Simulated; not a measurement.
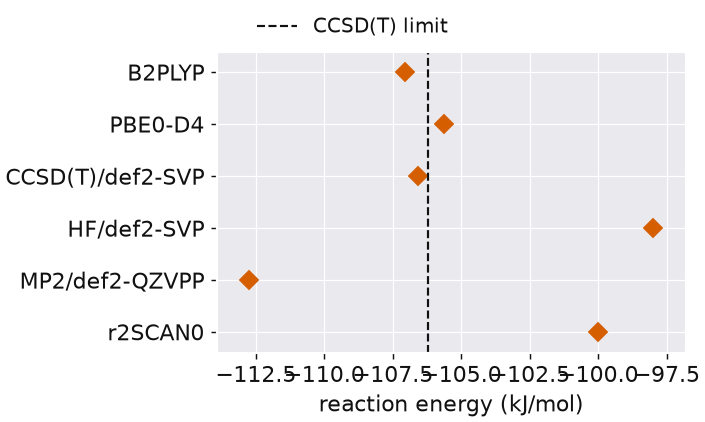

Electronic reaction energy of GaNH₄ ([NH2][GaH2]) + CF₃ (F[C](F)F) [doublet] → GaNH₃ ([NH2][GaH]) [doublet] + CHF₃ (FC(F)F) (SMILES in brackets) at several levels (functionals in def2-TZVPP unless a basis is named), isolated molecules at PBE0-D4 triple-zeta geometries, minima by their frequencies, no zero-point or thermal terms. The line is frozen-core CCSD(T) at the basis limit (MP2 extrapolated from triple and quadruple zeta, plus CCSD(T) less MP2 in a smaller set). B2PLYP holds a correlation term that converges slowly with the basis, so part of the distance to the limit is basis error. No dispersion term is added to B2PLYP and r2SCAN0. The distance of CCSD(T)/def2-SVP, HF/def2-SVP and MP2/def2-QZVPP to the limit includes basis error.

Question: Which level comes closest to the line (CCSD(T) limit), and which misses most?

Answer: Closest CCSD(T)/def2-SVP (−106.6 kJ/mol), against −106.2 kJ/mol; farthest HF/def2-SVP (−98.0 kJ/mol).

Question: Give the values.

Answer:
| level | kJ/mol | less CCSD(T) limit |
| --- | --- | --- |
| B2PLYP | −107.1 | −0.8 |
| PBE0-D4 | −105.6 | 0.6 |
| CCSD(T)/def2-SVP | −106.6 | −0.4 |
| HF/def2-SVP | −98.0 | 8.2 |
| MP2/def2-QZVPP | −112.7 | −6.5 |
| r2SCAN0 | −100.0 | 6.2 |
| CCSD(T) limit | −106.2 | 0.0 |

Known limits of this run: no scalar relativity up to krypton; outer-core shells are correlated without core-valence functions, which makes the correlated values less sure.
